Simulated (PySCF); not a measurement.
# C4H9NO2: NMR shifts at several levels of theory, part 2 of 2

PySCF 2.14.0. Atoms count from 0. Earlier steps stand in the parts before.

## (5) NMR shieldings: PBE0/cc-pVDZ

What the job is given:

```
{"job": {"kind": "nmr", "xc": "PBE0", "basis": "cc-pVDZ", "pop": true}, "charge": 0, "multiplicity": 1}
C     -0.806582    -0.900445    -1.160811
C     -0.006146    -0.247145    -0.039761
C      1.136026     0.599307    -0.589581
C      0.477749    -1.261101     0.978664
N     -0.967424     0.732003     0.651968
O     -1.205360     0.571913     1.824517
O     -1.427255     1.612032    -0.038291
H     -0.152626    -1.578544    -1.727833
H     -1.643794    -1.489067    -0.756627
H     -1.206620    -0.139264    -1.843646
H      0.753677     1.366521    -1.275619
H      1.687420     1.094271     0.223885
H      1.837951    -0.047930    -1.135001
H      1.151989    -1.971134     0.477469
H     -0.359446    -1.821376     1.415304
H      1.026234    -0.776541     1.797452
```

Method: GIAO PBE0/cc-pVDZ NMR shielding, non-relativistic, gas phase.

The program printed:

```text
coarse grid: 13160 points
cycle   1  E = -362.3187797163  dE =  1.165e+00  |g| = 1.159e+00  |ddm| = 6.993e+00
cycle   2  E = -361.8329368460  dE =  4.858e-01  |g| = 2.065e+00  |ddm| = 3.568e+00
cycle   3  E = -362.5650403008  dE = -7.321e-01  |g| = 1.273e-01  |ddm| = 2.338e+00
cycle   4  E = -362.5679879470  dE = -2.948e-03  |g| = 7.200e-02  |ddm| = 3.334e-01
cycle   5  E = -362.5691821238  dE = -1.194e-03  |g| = 1.890e-02  |ddm| = 1.234e-01
cycle   6  E = -362.5692403296  dE = -5.821e-05  |g| = 9.565e-03  |ddm| = 3.064e-02
cycle   7  E = -362.5692568703  dE = -1.654e-05  |g| = 2.710e-03  |ddm| = 1.243e-02
cycle   8  E = -362.5692583571  dE = -1.487e-06  |g| = 3.908e-04  |ddm| = 3.646e-03
final grid: 126592 points
cycle   9  E = -362.5799770817  dE = -1.425e-05  |g| = 1.246e-02  |ddm| = 5.944e-02
cycle  10  E = -362.5799260483  dE =  5.103e-05  |g| = 2.065e-02  |ddm| = 4.306e-02
cycle  11  E = -362.5800094830  dE = -8.343e-05  |g| = 2.065e-03  |ddm| = 2.542e-02
cycle  12  E = -362.5800103925  dE = -9.095e-07  |g| = 2.328e-04  |ddm| = 3.111e-03
cycle  13  E = -362.5800103989  dE = -6.386e-09  |g| = 1.636e-04  |ddm| = 4.660e-04
cycle  14  E = -362.5800104033  dE = -4.371e-09  |g| = 7.596e-05  |ddm| = 2.452e-04
cycle  15  E = -362.5800104044  dE = -1.118e-09  |g| = 1.665e-05  |ddm| = 9.835e-05
cycle  16  E = -362.5800104045  dE = -5.582e-11  |g| = 1.990e-06  |ddm| = 2.506e-05
converged SCF energy = -362.5800104045

GIAO shielding tensors (ppm)
atom      isotropic    diamagn.    paramagn.     s11        s22        s33       span
  0 C      167.264     246.132     -78.867    149.475    157.500    194.819     45.344
  1 C      114.518     247.213    -132.695     86.225     90.678    166.650     80.426
  2 C      167.291     246.654     -79.362    149.723    157.487    194.664     44.940
  3 C      170.046     247.303     -77.256    159.856    161.185    189.099     29.243
  4 N     -139.763     314.484    -454.247   -245.658   -236.841     63.211    308.869
  5 O     -282.343     398.003    -680.346   -672.297   -381.227    206.495    878.792
  6 O     -252.634     399.900    -652.535   -591.115   -389.192    222.404    813.519
  7 H       30.278      30.149       0.129     27.345     28.202     35.287      7.942
  8 H       30.073      29.938       0.135     26.127     28.412     35.682      9.554
  9 H       29.395      30.281      -0.886     25.597     28.149     34.440      8.843
 10 H       29.371      30.646      -1.275     25.584     28.108     34.422      8.838
 11 H       30.087      30.641      -0.554     26.150     28.402     35.709      9.559
 12 H       30.278      30.578      -0.300     27.321     28.233     35.281      7.959
 13 H       30.403      30.398       0.006     26.930     28.878     35.401      8.472
 14 H       29.663      30.368      -0.705     26.468     27.386     35.135      8.667
 15 H       29.737      30.708      -0.971     26.427     27.578     35.206      8.779
```

It took 16 s on 1 thread of Arm Neoverse V1, shared host; peak memory 0.86 GiB.

In short: δ C1 82.2, C0 28.6, N4 412.9, O5 610.8, H7 1.37 ppm (means over like atoms).

## (6) NMR shieldings: PBE0/aug-cc-pVDZ

The job, as its differences from that of step 5:

```diff
@@ -1,2 +1,2 @@
-{"job": {"kind": "nmr", "xc": "PBE0", "basis": "cc-pVDZ", "pop": true}, "charge": 0, "multiplicity": 1}
+{"job": {"kind": "nmr", "xc": "PBE0", "basis": "aug-cc-pVDZ", "pop": true}, "charge": 0, "multiplicity": 1}
 C     -0.806582    -0.900445    -1.160811
```

With the program's defaults for keys left out, this is: GIAO PBE0/aug-cc-pVDZ NMR shielding, non-relativistic, gas phase.

The program printed:

```text
coarse grid: 13160 points
cycle   1  E = -362.3610138311  dE =  1.139e+00  |g| = 1.120e+00  |ddm| = 1.421e+01
cycle   2  E = -361.8889228177  dE =  4.721e-01  |g| = 2.033e+00  |ddm| = 4.484e+00
cycle   3  E = -362.5929509741  dE = -7.040e-01  |g| = 1.280e-01  |ddm| = 2.764e+00
cycle   4  E = -362.5957900407  dE = -2.839e-03  |g| = 7.769e-02  |ddm| = 4.941e-01
cycle   5  E = -362.5970245321  dE = -1.234e-03  |g| = 3.223e-02  |ddm| = 2.076e-01
cycle   6  E = -362.5972132693  dE = -1.887e-04  |g| = 9.423e-03  |ddm| = 5.270e-02
cycle   7  E = -362.5972303530  dE = -1.708e-05  |g| = 2.190e-03  |ddm| = 1.787e-02
cycle   8  E = -362.5972313812  dE = -1.028e-06  |g| = 3.591e-04  |ddm| = 6.798e-03
final grid: 126592 points
cycle   9  E = -362.6081356258  dE = -2.764e-05  |g| = 1.233e-02  |ddm| = 3.310e-01
cycle  10  E = -362.6080834643  dE =  5.216e-05  |g| = 2.072e-02  |ddm| = 7.139e-02
cycle  11  E = -362.6081670537  dE = -8.359e-05  |g| = 2.076e-03  |ddm| = 3.372e-02
cycle  12  E = -362.6081679571  dE = -9.034e-07  |g| = 2.540e-04  |ddm| = 4.705e-03
cycle  13  E = -362.6081679693  dE = -1.224e-08  |g| = 1.086e-04  |ddm| = 9.136e-04
cycle  14  E = -362.6081679720  dE = -2.644e-09  |g| = 2.465e-05  |ddm| = 3.169e-04
cycle  15  E = -362.6081679721  dE = -1.241e-10  |g| = 4.279e-06  |ddm| = 1.165e-04
converged SCF energy = -362.6081679721

GIAO shielding tensors (ppm)
atom      isotropic    diamagn.    paramagn.     s11        s22        s33       span
  0 C      166.379     216.219     -49.839    148.295    156.347    194.495     46.200
  1 C      112.544     183.747     -71.203     84.505     89.153    163.975     79.470
  2 C      166.402     217.407     -51.005    148.622    156.264    194.321     45.698
  3 C      169.095     218.117     -49.022    158.805    159.681    188.798     29.993
  4 N     -135.704     303.748    -439.453   -245.978   -232.744     71.610    317.588
  5 O     -273.208     392.977    -666.185   -640.888   -368.734    189.999    830.887
  6 O     -246.524     395.054    -641.578   -568.688   -378.650    207.766    776.453
  7 H       30.242      24.783       5.459     27.346     28.180     35.199      7.853
  8 H       30.021      25.101       4.920     26.125     28.418     35.521      9.396
  9 H       29.250      25.958       3.293     25.515     28.039     34.197      8.682
 10 H       29.222      25.564       3.659     25.499     27.996     34.171      8.672
 11 H       30.034      25.505       4.529     26.150     28.401     35.550      9.400
 12 H       30.240      24.441       5.799     27.320     28.205     35.196      7.876
 13 H       30.351      25.320       5.031     26.925     28.730     35.398      8.474
 14 H       29.553      24.446       5.106     26.503     27.334     34.821      8.318
 15 H       29.626      25.387       4.239     26.459     27.517     34.903      8.443
```

Wall time 34 s (1 thread of Arm Neoverse V1, shared host); peak memory 1.1 GiB.

In short: δ C1 82.6, C0 27.8, N4 405.5, O5 595.8, H7 1.56 ppm (means over like atoms).

## (7) NMR shieldings: PBE0/pcSseg-0

The job, as its differences from that of step 6:

```diff
@@ -1,2 +1,2 @@
-{"job": {"kind": "nmr", "xc": "PBE0", "basis": "aug-cc-pVDZ", "pop": true}, "charge": 0, "multiplicity": 1}
+{"job": {"kind": "nmr", "xc": "PBE0", "basis": "pcSseg-0", "pop": true}, "charge": 0, "multiplicity": 1}
 C     -0.806582    -0.900445    -1.160811
```

Level: GIAO PBE0/pcSseg-0 NMR shielding, non-relativistic, gas phase.

The program printed:

```text
coarse grid: 13160 points
cycle   1  E = -361.4725491957  dE =  1.166e+00  |g| = 1.132e+00  |ddm| = 4.023e+00
cycle   2  E = -360.9763234591  dE =  4.962e-01  |g| = 2.061e+00  |ddm| = 3.230e+00
cycle   3  E = -361.7302892147  dE = -7.540e-01  |g| = 1.050e-01  |ddm| = 2.038e+00
cycle   4  E = -361.7316622492  dE = -1.373e-03  |g| = 7.121e-02  |ddm| = 1.766e-01
cycle   5  E = -361.7326821133  dE = -1.020e-03  |g| = 3.044e-02  |ddm| = 9.622e-02
cycle   6  E = -361.7328514522  dE = -1.693e-04  |g| = 7.032e-03  |ddm| = 3.089e-02
cycle   7  E = -361.7328610023  dE = -9.550e-06  |g| = 1.440e-03  |ddm| = 7.269e-03
final grid: 126592 points
cycle   8  E = -361.6755432532  dE = -2.201e-05  |g| = 8.335e-03  |ddm| = 2.990e-02
cycle   9  E = -361.6755222836  dE =  2.097e-05  |g| = 1.336e-02  |ddm| = 2.268e-02
cycle  10  E = -361.6755568210  dE = -3.454e-05  |g| = 2.374e-03  |ddm| = 1.486e-02
cycle  11  E = -361.6755578552  dE = -1.034e-06  |g| = 7.121e-04  |ddm| = 2.471e-03
cycle  12  E = -361.6755579492  dE = -9.394e-08  |g| = 1.322e-04  |ddm| = 7.105e-04
cycle  13  E = -361.6755579527  dE = -3.540e-09  |g| = 3.098e-05  |ddm| = 1.795e-04
cycle  14  E = -361.6755579529  dE = -2.321e-10  |g| = 8.454e-06  |ddm| = 4.907e-05
converged SCF energy = -361.6755579529

GIAO shielding tensors (ppm)
atom      isotropic    diamagn.    paramagn.     s11        s22        s33       span
  0 C      160.223     244.010     -83.787    139.824    149.083    191.762     51.938
  1 C      104.514     241.625    -137.111     71.393     72.339    169.810     98.417
  2 C      160.251     244.167     -83.916    140.110    149.039    191.605     51.495
  3 C      163.493     244.147     -80.654    152.172    153.114    185.193     33.021
  4 N     -186.882     330.454    -517.336   -323.067   -302.618     65.038    388.105
  5 O     -430.108     385.331    -815.439   -948.079   -549.604    207.359   1155.438
  6 O     -394.093     387.886    -781.979   -843.245   -558.748    219.715   1062.960
  7 H       31.481      29.596       1.886     28.170     29.339     36.934      8.764
  8 H       31.104      29.310       1.794     26.994     28.808     37.512     10.518
  9 H       30.320      28.481       1.839     26.404     28.971     35.584      9.180
 10 H       30.294      28.548       1.746     26.395     28.942     35.547      9.152
 11 H       31.119      29.011       2.108     27.007     28.802     37.546     10.539
 12 H       31.481      29.786       1.695     28.170     29.345     36.926      8.756
 13 H       31.612      29.701       1.911     28.231     29.629     36.975      8.744
 14 H       30.726      29.145       1.581     27.436     28.165     36.576      9.140
 15 H       30.793      28.746       2.047     27.391     28.320     36.670      9.279
```

Wall time 7.9 s (1 thread of Arm Neoverse V1, shared host); peak memory 0.56 GiB.

This run: δ C1 89.0, C0 32.2, N4 452.9, O5 750.0, H7 1.84 ppm (means over like atoms).

## (8) Side by side: NMR shifts

Shifts (ppm), means over like atoms, with basis size and wall time:

```tsv
run	C1	C0	H7	N4	O5	functions	time
PBE0/def2-SVP	79.2	27.7	1.34	406.7	612.0	143	15 s
PBE0/def2-TZVP	84.7	29.1	1.46	432.5	634.4	271	41 s
PBE0/cc-pVDZ	82.2	28.6	1.37	412.9	610.8	143	16 s
PBE0/aug-cc-pVDZ	82.6	27.8	1.56	405.5	595.8	242	34 s
PBE0/pcSseg-0	89.0	32.2	1.84	452.9	750.0	81	7.9 s
measured	85.2	26.9	1.59	–	–	–	–
```

Measured: solution, not stated per compound (mostly CDCl3 or CCl4); Pretsch, Buehlmann, Badertscher, Structure Determination of Organic Compounds, 4th ed. (2009).

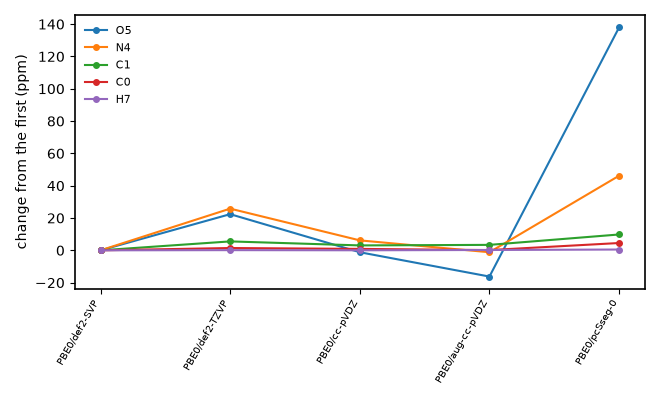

How the tabulated atoms move from run to run.

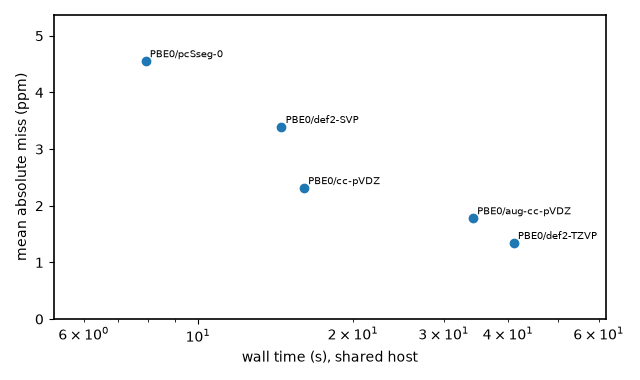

Cost against miss for the 2 measured 13C shifts.

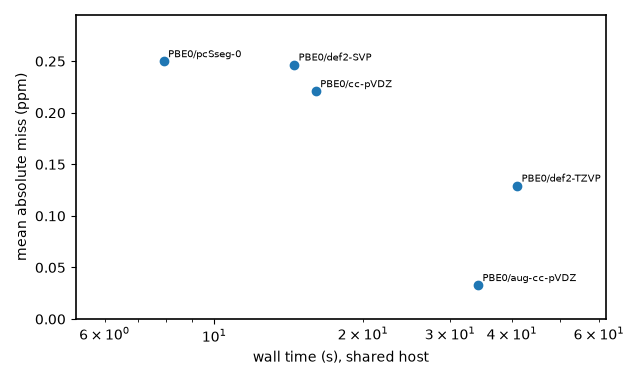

Cost against miss for the one measured 1H shift.

## (9) Outcome

What follows sums up all 2 parts.

| quantity | value |
| --- | --- |
| point group | Cs |
| rotational constants (main isotopes) | 3.41, 2.54, 2.14 GHz |
| 13C shifts against TMS (PBE0/def2-SVP, means over atoms taken as alike) | 79.2, 27.7 ppm |
| 1H shifts against TMS (PBE0/def2-SVP, means over atoms taken as alike) | 1.34 ppm |
| 15N shifts against NH3 (PBE0/def2-SVP) | 406.7 ppm |
| 17O shifts against H2O (PBE0/def2-SVP, means over atoms taken as alike) | 612.0 ppm |
| measured, and computed on the same scale | C1 δ 85.2, 79.2; C0 δ 26.9, 27.7; H7 δ 1.59, 1.34 ppm |
| range of the shift of O5 | 595.8 to 750.0 ppm |

**Reading.** Single values in the summary come from the first run of each kind that ended normally (PBE0/def2-SVP), which need not be the best level. Relaxing lowered the energy by 0.157 eV in 6 steps; the close pair that moved most is C3–H13, from 1.051 to 1.100 Å. At PBE0/def2-SVP: The widest tensor belongs to O5, O6: span 874 ppm, with a paramagnetic part of -661 ppm. 2 measured 13C shifts can be compared: mean absolute error 3.4 ppm, mean signed error -2.6 ppm. The one measured 1H shift is missed by -0.25 ppm (computed less measured, unscaled). Vibration, temperature and solvent are missing from the calculation, and it holds one conformer, so part of the miss against the measured shifts is not the functional's. Across the 5 runs the shift of O5 (with its like atoms) moves most, between 595.8 (PBE0/aug-cc-pVDZ) and 750.0 ppm (PBE0/pcSseg-0). For the 2 measured 13C shifts, PBE0/def2-TZVP misses least (1.3 ppm, 41 s) and PBE0/pcSseg-0 most (4.5 ppm, 7.9 s). For the one measured 1H shift, PBE0/aug-cc-pVDZ misses least (0.03 ppm, 34 s) and PBE0/pcSseg-0 most (0.25 ppm, 7.9 s). One molecule ranks no method: errors cancel, and vibration and temperature are missing from all runs.
